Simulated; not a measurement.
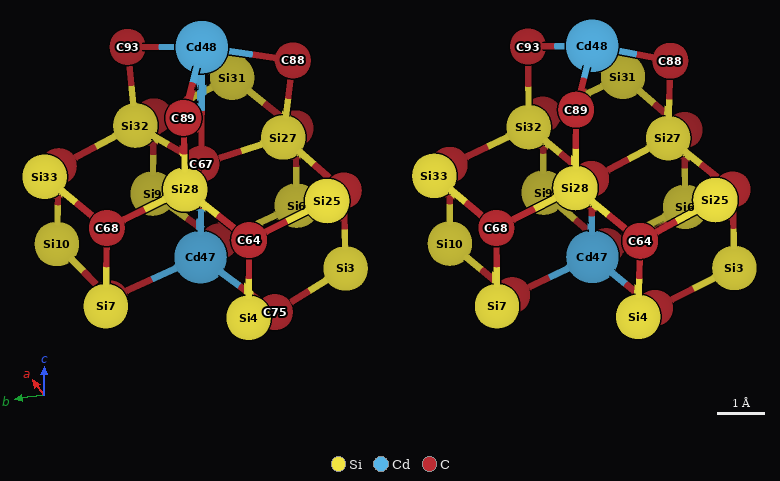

Two geometries of a defect cell of composition Si46Cd2C48, drawn at one scale. One is the start of a relaxation, the other its converged end. Style: ball-and-stick. Shown: the atoms within 4.2 Å of the atom that moves most (axes of the cell of the calculation (origin shifted)), from a free direction.

Computed with DFT, PBEsol, PAW, plane waves. Settings: plane-wave cutoff 420 eV; k-point mesh 1 × 1 × 1; mesh shifted by (0.25, 0.25, 0.25); no spin polarisation; atoms relaxed in a fixed cell; force threshold 0.03 eV/Å; at most 80 steps.

Which geometry has the lower energy?

The left one is the relaxed one. The atoms of the start lie slightly off their symmetric places, so part of the fall in energy undoes that. Over 5 accepted moves (6 points after the start) the energy falls by 7.727 eV per cell of the calculation. Largest force component: 7.1 eV/Å at the start, 0.027 eV/Å at the end. The line search rejected the trial step at point 4 of the run. The largest moves, 0.35 Å, are those of C atoms. Largest moves by element: C 0.35 Å, Si 0.11 Å, Cd 0.07 Å. The cell doesn't change. Some distances before and after: C–Cd 3.202 → 2.797 Å, C–Cd 1.836 → 2.200 Å, C–Cd 1.903 → 2.244 Å, C–Cd 1.890 → 2.191 Å. Among the angles between lasting bonds that change: Si–C–Cd 112.2° → 99.3°, Si–C–Si 107.2° → 118.1°, Si–C–Cd 109.6° → 99.2°.

Timing: the PBEsol relaxation behind this (96 atoms in its input) took 12 s of wall time on one NVIDIA H100 GPU, with 4 threads of AMD EPYC 7R13. Launch command: `dft run in.yaml --threads 4 --pin off --max-ram 42750MiB --runs-dir r --events-out ev --progress --plain --backend cuda --devices 0, --max-vram 37GiB`. The host was shared with other jobs. The program was a development build.
